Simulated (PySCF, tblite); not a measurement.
# C₅H₁₀BrNSi: geometry, infrared bands and NMR shifts

Aim: predict the infrared bands and NMR shifts of C₅H₁₀BrNSi (`C/N=C\C=C(\Br)C[SiH3]`).

Programs: tblite 0.8.0 and PySCF 2.14.0, with density-fitted response routines of our own. Each step states its level of theory. These are calculated values for one molecule in the gas phase, unless marked as measured. Atoms count from 0, in the outputs and in this text.

### Step 1. The molecule as given

18 atoms, charge 0, multiplicity 1; geometry from: force field or distance geometry start.

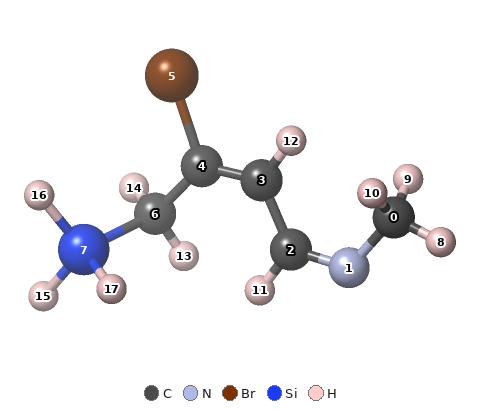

The starting geometry (carbon dark grey, nitrogen light blue, bromine brown, silicon blue, hydrogen pink), atoms numbered; sticks join atoms by distance.

### Step 2. Geometry optimisation with GFN2-xTB

Job settings and geometry (Å):

```
{"job": {"kind": "relax", "xc": "GFN2-xTB", "basis": "xTB"}, "charge": 0, "multiplicity": 1}
C     -3.321800    -0.011100    -0.686100
N     -2.353300    -1.024400    -0.365600
C     -1.145700    -0.678300    -0.034700
C     -0.581200     0.698700     0.033300
C      0.672800     0.957900     0.453500
Br     1.235600     2.761300     0.498200
C      1.708900    -0.016500     0.950700
Si     2.959300    -0.605200    -0.310700
H     -4.284000    -0.495400    -0.896400
H     -3.496500     0.679700     0.154500
H     -3.045200     0.549400    -1.582800
H     -0.466300    -1.500200     0.201300
H     -1.240000     1.501100    -0.254800
H      1.223100    -0.899000     1.386100
H      2.251400     0.434800     1.797600
H      3.888500    -1.574000     0.325300
H      3.738200     0.529600    -0.859500
H      2.247700    -1.302000    -1.428300
```

On the command line:

```
$ OMP_NUM_THREADS=1 python probes_run.py task.json out
```

This one command runs all jobs of the session in turn.

The program printed:

```text
step      E/eV     max force
  0    -666.33879    2.227
  1    -666.44338    1.531
  2    -666.48041    0.448
  3    -666.49019    0.237
  4    -666.49827    0.260
  5    -666.50307    0.228
  6    -666.50704    0.153
  7    -666.50909    0.100
  8    -666.51097    0.120
  9    -666.51285    0.108
 10    -666.51442    0.100
 11    -666.51556    0.073
 12    -666.51658    0.098
 13    -666.51772    0.102
 14    -666.51898    0.120
 15    -666.52015    0.113
 16    -666.52108    0.069
 17    -666.52180    0.069
 18    -666.52239    0.068
 19    -666.52293    0.060
 20    -666.52350    0.070
 21    -666.52417    0.089
 22    -666.52488    0.084
 23    -666.52548    0.060
 24    -666.52588    0.043
 25    -666.52614    0.043
 26    -666.52637    0.045
 27    -666.52661    0.040
 28    -666.52683    0.037
 29    -666.52701    0.034
 30    -666.52715    0.032
 31    -666.52726    0.023
 32    -666.52734    0.024
 33    -666.52741    0.024
 34    -666.52747    0.020
 35    -666.52753    0.016
 36    -666.52757    0.019
 37    -666.52761    0.017
 38    -666.52765    0.017
 39    -666.52768    0.016
 40    -666.52772    0.013
 41    -666.52775    0.015
 42    -666.52778    0.015
 43    -666.52782    0.022
 44    -666.52788    0.023
 45    -666.52794    0.023
 46    -666.52799    0.022
 47    -666.52804    0.016
 48    -666.52808    0.016
 49    -666.52811    0.011
 50    -666.52813    0.012
 51    -666.52815    0.013
 52    -666.52818    0.012
 53    -666.52821    0.013
 54    -666.52824    0.013
 55    -666.52828    0.016
 56    -666.52833    0.018
 57    -666.52841    0.025
 58    -666.52850    0.033
 59    -666.52859    0.037
 60    -666.52869    0.036
 61    -666.52882    0.030
 62    -666.52901    0.041
 63    -666.52922    0.037
 64    -666.52939    0.026
 65    -666.52952    0.024
 66    -666.52963    0.027
 67    -666.52976    0.032
 68    -666.52990    0.026
 69    -666.53001    0.030
 70    -666.53011    0.032
 71    -666.53021    0.025
 72    -666.53031    0.023
 73    -666.53039    0.020
 74    -666.53044    0.016
 75    -666.53049    0.022
 76    -666.53057    0.027
 77    -666.53066    0.027
 78    -666.53076    0.026
 79    -666.53083    0.022
 80    -666.53090    0.023
 81    -666.53098    0.027
 82    -666.53110    0.022
 83    -666.53119    0.017
 84    -666.53124    0.017
 85    -666.53129    0.020
 86    -666.53133    0.014
 87    -666.53137    0.012
 88    -666.53140    0.012
 89    -666.53142    0.013
 90    -666.53144    0.010
 91    -666.53145    0.007
```

The steps of the relaxation: (not every step is listed)

```tsv
step	energy from step 0 (eV)	largest force (eV/Å)
0	0.0000	2.2265
1	-0.1046	1.5312
2	-0.1416	0.4485
3	-0.1514	0.2369
4	-0.1595	0.2597
5	-0.1643	0.2279
6	-0.1682	0.1525
7	-0.1703	0.0999
8	-0.1722	0.1204
15	-0.1814	0.1127
22	-0.1861	0.0837
29	-0.1882	0.0344
36	-0.1888	0.0188
43	-0.1890	0.0215
50	-0.1893	0.0121
57	-0.1896	0.0246
64	-0.1906	0.0262
71	-0.1914	0.0255
78	-0.1920	0.0258
85	-0.1925	0.0197
86	-0.1925	0.0145
87	-0.1926	0.0117
88	-0.1926	0.0117
89	-0.1926	0.0127
90	-0.1926	0.0105
91	-0.1927	0.0066
```

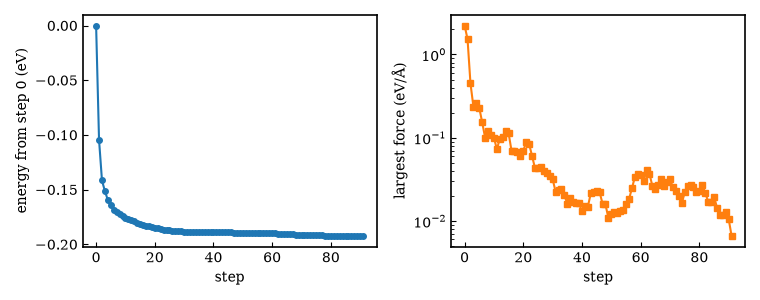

Energy and largest force along the relaxation.

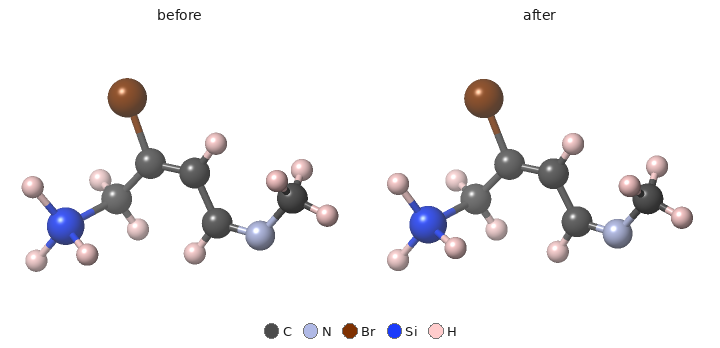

Before and after, at one scale.

Close pairs (by a distance rule), those that changed most:

```tsv
bond	before (Å)	after (Å)	change (Å)
C6–Si7	1.871	1.926	+0.055
C2–C3	1.490	1.450	-0.040
Si7–H17	1.497	1.462	-0.035
C4–Br5	1.890	1.924	+0.034
C4–C6	1.507	1.472	-0.034
N1–C2	1.299	1.265	-0.034
Si7–H15	1.485	1.461	-0.024
Si7–H16	1.482	1.461	-0.021
```

The next job starts from the end point, and lists it.

### Step 3. Harmonic vibrations with GFN2-xTB

Job settings and geometry (Å):

```
{"job": {"kind": "ir", "xc": "GFN2-xTB", "basis": "xTB"}, "charge": 0, "multiplicity": 1}
C     -3.240099    -0.027846    -0.796755
N     -2.301707    -0.990998    -0.294962
C     -1.149855    -0.667120     0.116720
C     -0.555845     0.654803     0.163222
C      0.688658     0.907895     0.582811
Br     1.304152     2.729144     0.501008
C      1.715439    -0.043236     1.039987
Si     2.846538    -0.572122    -0.426040
H     -4.174189    -0.554293    -0.991168
H     -3.430823     0.780859    -0.084789
H     -2.889064     0.416938    -1.732296
H     -0.541301    -1.496460     0.462017
H     -1.175611     1.474703    -0.170978
H      1.245312    -0.926986     1.470202
H      2.333900     0.412505     1.813468
H      3.784591    -1.553355     0.114613
H      3.550307     0.605100    -0.928518
H      1.980838    -1.143213    -1.456863
```

The program printed:

```text
mode    cm-1     km/mol
  1      27.9      0.09
  2      35.1      0.83
  3      47.4      0.90
  4     102.1      1.96
  5     113.8      1.69
  6     128.3      3.58
  7     166.8      3.10
  8     270.5      1.60
  9     300.4      1.74
 10     327.9      0.92
 11     462.8      8.53
 12     483.5      1.79
 13     516.1     19.42
 14     521.5     30.64
 15     587.3     26.39
 16     667.0      5.43
 17     712.6     38.14
 18     753.3    101.16
 19     776.2    252.87
 20     783.0    351.50
 21     814.8    159.53
 22     849.0      7.39
 23     862.0      0.85
 24     990.2     21.35
 25    1032.7     36.56
 26    1072.1      0.42
 27    1126.0     18.31
 28    1136.0     70.37
 29    1143.9     65.62
 30    1184.1    101.07
 31    1280.9     17.30
 32    1358.7     20.22
 33    1383.8     20.21
 34    1458.0     12.38
 35    1472.0      0.68
 36    1487.5      5.75
 37    1614.1    430.98
 38    1687.6     40.92
 39    2286.3    162.37
 40    2295.9    352.09
 41    2302.6    242.91
 42    2936.0     33.75
 43    2947.0     26.10
 44    2986.7     23.77
 45    2996.2      4.57
 46    3011.4     36.67
 47    3017.3     41.50
 48    3086.6     21.82
```

The strongest bands and the atoms that carry them (share of the mass-weighted mode):

```tsv
cm⁻¹	km/mol	atoms
753	101.2	H15 48 %, H17 35 %
776	252.9	H16 45 %, H17 41 %
783	351.5	H16 44 %, H15 31 %, H17 19 %
815	159.5	H13 25 %, H14 22 %, C6 21 %
1614	431.0	C4 41 %, C3 40 %
2286	162.4	H17 82 %, H15 15 %
2296	352.1	H15 81 %, H17 14 %
2303	242.9	H16 96 %
```

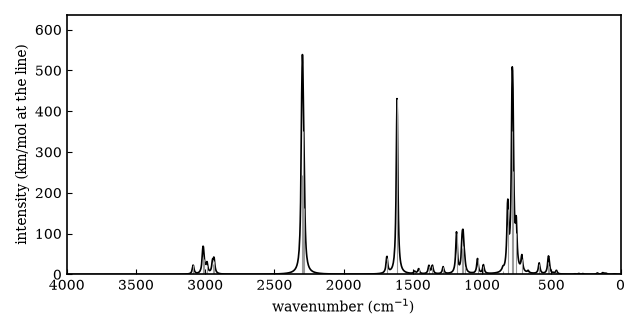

The infrared spectrum from these modes, unscaled. Lines are broadened to a width of 14 cm⁻¹ (Lorentzian).

### Step 4. NMR shieldings: PBE0/pcSseg-1

The job, as its differences from that of step 3:

```diff
@@ -1,2 +1,2 @@
-{"job": {"kind": "ir", "xc": "GFN2-xTB", "basis": "xTB"}, "charge": 0, "multiplicity": 1}
+{"job": {"kind": "nmr", "xc": "PBE0", "basis": "pcSseg-1"}, "charge": 0, "multiplicity": 1}
 C     -3.240099    -0.027846    -0.796755
```

Level: GIAO PBE0/pcSseg-1 NMR shielding, non-relativistic, gas phase.

The program printed:

```text
coarse grid: 69488 points
cycle   1  E = -3113.7991050419  dE = -3.481e-01  |g| = 8.062e-01  |ddm| = 4.010e+00
cycle   2  E = -3113.7098666467  dE =  8.924e-02  |g| = 8.309e-01  |ddm| = 1.553e+00
cycle   3  E = -3113.8171353140  dE = -1.073e-01  |g| = 4.183e-01  |ddm| = 1.439e+00
cycle   4  E = -3113.8584344780  dE = -4.130e-02  |g| = 8.459e-02  |ddm| = 4.775e-01
cycle   5  E = -3113.8598340849  dE = -1.400e-03  |g| = 2.372e-02  |ddm| = 1.097e-01
cycle   6  E = -3113.8599868907  dE = -1.528e-04  |g| = 6.597e-03  |ddm| = 3.681e-02
cycle   7  E = -3113.8599971123  dE = -1.022e-05  |g| = 2.799e-03  |ddm| = 9.236e-03
cycle   8  E = -3113.8599989828  dE = -1.871e-06  |g| = 8.691e-04  |ddm| = 3.073e-03
final grid: 145752 points
cycle   9  E = -3113.8600160646  dE =  2.357e-07  |g| = 1.442e-03  |ddm| = 3.138e-03
cycle  10  E = -3113.8600150921  dE =  9.725e-07  |g| = 2.560e-03  |ddm| = 3.647e-03
cycle  11  E = -3113.8600165154  dE = -1.423e-06  |g| = 2.065e-04  |ddm| = 2.356e-03
cycle  12  E = -3113.8600165266  dE = -1.120e-08  |g| = 3.547e-05  |ddm| = 2.438e-04
cycle  13  E = -3113.8600165269  dE = -2.592e-10  |g| = 7.534e-06  |ddm| = 4.103e-05
converged SCF energy = -3113.8600165269

GIAO shielding tensors (ppm)
atom      isotropic    diamagn.    paramagn.     s11        s22        s33       span
  0 C      147.719     248.493    -100.774    129.374    135.785    177.998     48.624
  1 N     -113.764     326.920    -440.684   -500.566   -124.843    284.117    784.683
  2 C       28.051     255.023    -226.971    -81.075     44.356    120.873    201.948
  3 C       62.902     257.398    -194.496    -31.626     73.317    147.016    178.642
  4 C       20.400     257.906    -237.506    -71.496     30.759    101.939    173.435
  5 Br    1860.887    3123.384   -1262.497   1234.031   1539.258   2809.373   1575.342
  6 C      162.102     251.334     -89.232    141.479    154.583    190.243     48.764
  7 Si     412.632     878.993    -466.360    376.053    405.192    456.653     80.600
  8 H       27.315      27.465      -0.150     23.570     26.795     31.580      8.009
  9 H       28.459      29.689      -1.230     24.546     28.453     32.378      7.833
 10 H       28.533      30.337      -1.804     24.812     28.205     32.583      7.772
 11 H       23.566      33.808     -10.242     20.225     22.057     28.416      8.191
 12 H       25.329      34.207      -8.878     20.763     21.513     33.712     12.950
 13 H       28.622      31.787      -3.164     24.197     26.986     34.685     10.488
 14 H       29.540      29.436       0.104     24.501     29.852     34.268      9.768
 15 H       27.678      28.108      -0.429     24.391     25.002     33.641      9.250
 16 H       27.416      28.593      -1.177     23.248     27.787     31.212      7.964
 17 H       27.892      29.030      -1.137     24.214     26.895     32.569      8.355
```

Run time: 1.7 min. Hardware: 1 thread of Arm Neoverse N1, shared host; peak memory 0.93 GiB.

Shifts follow as δ = σ(reference) − σ, with reference shieldings (ppm) from runs at the same level and on the same kind of geometry: 1H TMS 31.72, 13C TMS 186.9, 29Si TMS 349.2, 15N NH3 267.7, 79Br HBr 2622. The references are single molecules in the gas phase, so shifts against H2O, NH3, PH3, H3PO4 or CFCl3 are not on the usual liquid scales and can be off by tens of ppm. Atoms listed in one row are averaged.

```tsv
atoms	environment	σ (ppm)	δ (ppm)	δ scaled to CDCl3
C4	fully substituted alkene carbon	20.4	166.5	145.8
C2	C=N carbon	28.1	158.9	153.1
C3	alkene CH	62.9	124.0	119.1
C0	methyl carbon bonded to N	147.7	39.2	36.4
C6	allylic sp3 CH2 bonded to Si	162.1	24.8	22.3
H11	hydrogen on a C=N carbon	23.57	8.15	7.79
H12	hydrogen on an alkene CH	25.33	6.39	6.13
H15, H16, H17	hydrogen on a silicon bonded to C	27.66	4.05	–
H8, H9, H10	hydrogen on a methyl carbon bonded to N	28.10	3.61	3.51
H13, H14	hydrogen on an allylic sp3 CH2 bonded to Si	29.08	2.64	2.59
N1	imine nitrogen	-113.8	381.5	–
Br5	bromine bonded to C	1861	761	–
Si7	silicon bonded to C, 3 H	412.6	-63.5	–
```

The scaled column applies a straight-line fit of computed shieldings to shifts measured in CDCl3, with any fitted terms for Cl, Br or S neighbours (root-mean-square error 0.16 ppm for H, 1.9 ppm for C).

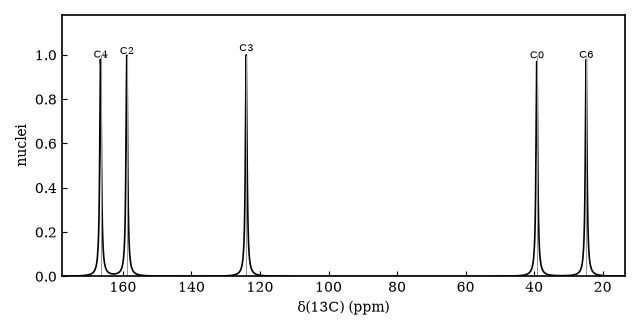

13C lines at the computed shifts, without couplings. Lines are broadened to a width of 0.57 ppm (Lorentzian).

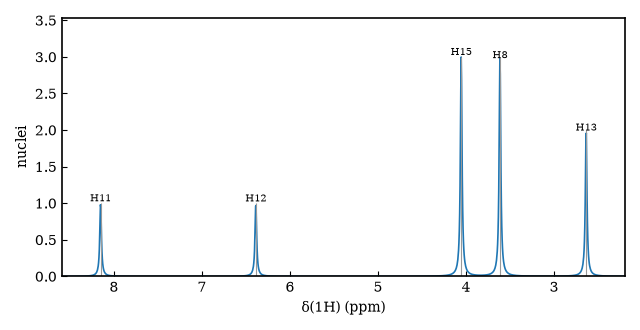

1H lines at the computed shifts, without couplings. Lines are broadened to a width of 0.02 ppm (Lorentzian).

Charges from the same density, by scheme (e):

```tsv
atoms	Mulliken	IAO	Hirshfeld	ESP fit
C0	-0.13	-0.32	-0.08	0.19
N1	-0.44	-0.27	-0.16	-0.58
C2	0.14	0.01	0.03	0.29
C3	-0.02	-0.22	-0.08	0.14
C4	-0.30	-0.01	0.03	-0.36
Br5	-0.08	-0.01	-0.01	0.00
C6	-0.39	-0.54	-0.16	-0.31
Si7	0.52	0.62	0.32	0.39
```

Hirshfeld charges:

C0 -0.08; N1 -0.16; C2 0.03; C3 -0.08; C4 0.03; Br5 -0.01; C6 -0.16; Si7 0.32; H8 0.05; H9 0.04; H10 0.05; H11 0.04; H12 0.04; H13 0.05; H14 0.05; H15 -0.07; H16 -0.07; H17 -0.07

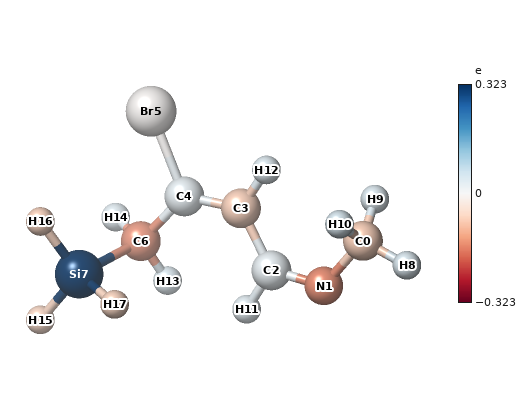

Hirshfeld charges, as colours on the atoms.

Mayer bond orders: C0–N1 0.98, N1–C2 1.92, C2–C3 1.07, C3–C4 1.68, C4–Br5 1.08, C4–C6 1.05, C6–Si7 0.86.

Orbitals, density, ELF and potential are computed afterwards from the orbital file.

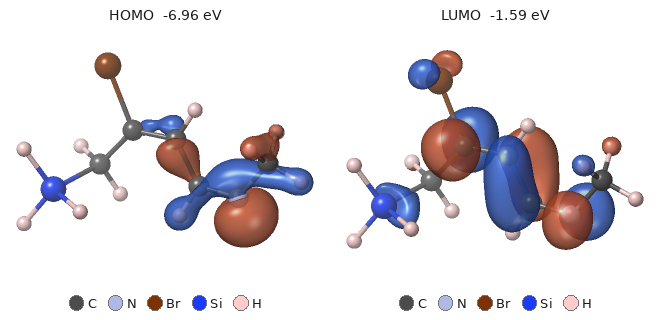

PBE0/pcSseg-1 orbitals near the gap, drawn at the value that encloses 70 % of each; the two colours are the two signs.

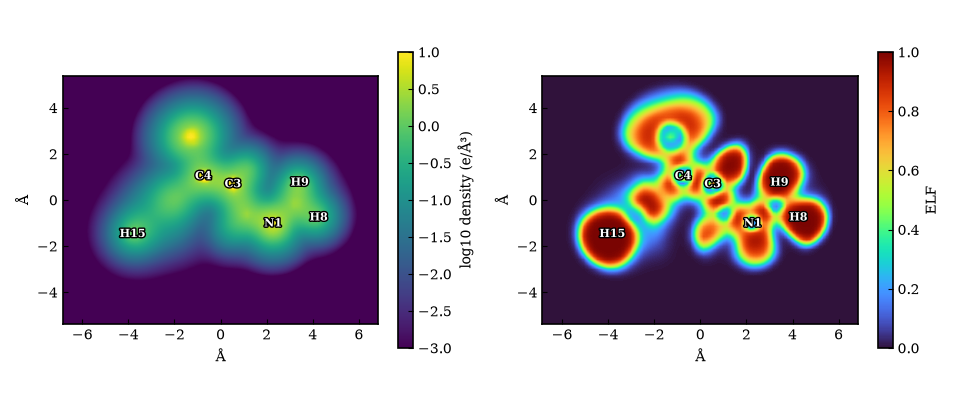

Density (left) and ELF (right) in a plane through or near 6 of the atoms.

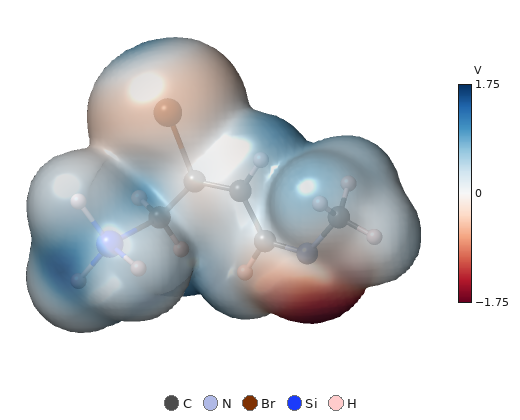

Electrostatic potential on the surface of density 0.002 e/bohr³; red is low, blue high. It runs from -1.75 V near N1 to 1.23 V near H13.

### Step 5. Results

| quantity | value |
| --- | --- |
| strongest single infrared mode (GFN2-xTB) | 1614 cm⁻¹, 431 km/mol |
| zero-point energy (GFN2-xTB) | 82.3 kcal/mol |
| 13C shifts against TMS (PBE0/pcSseg-1) | 166.5, 158.9, 124.0, 39.2, 24.8 ppm |
| 1H shifts against TMS (PBE0/pcSseg-1, means over atoms taken as alike) | 8.15, 6.39, 4.05, 3.61, 2.64 ppm |
| 15N shifts against NH3 (PBE0/pcSseg-1) | 381.5 ppm |
| 79Br shifts against HBr (PBE0/pcSseg-1) | 761 ppm |
| 29Si shifts against TMS (PBE0/pcSseg-1) | -63.5 ppm |
| surface potential, least and greatest | -1.75 V and 1.23 V |

Over 91 steps the energy fell by 0.193 eV; of the close pairs, C6–Si7 changed most, 1.871 to 1.926 Å. All 48 modes are real, so the xTB geometry is a minimum. The strongest single mode, at 1614 cm⁻¹, moves mainly C4 and C3. Unscaled tight-binding wavenumbers are off by several per cent, some by more. Its intensities can rank the bands wrongly. C4 stands next to heavy halogen, whose spin-orbit shielding this run leaves out, so the computed shift lies too far downfield, most of all for carbon beside Br or I. At PBE0/pcSseg-1: Shielding is most anisotropic at Br5 (span 1575 ppm, paramagnetic term -1262 ppm). By nearest atom (PBE0/pcSseg-1), the HOMO sits on N1 60 %; C3 7 % and the LUMO on C4 27 %; N1 21 %. Spin-orbit coupling is left out, which matters for shieldings and couplings at and beside the heavy atoms.
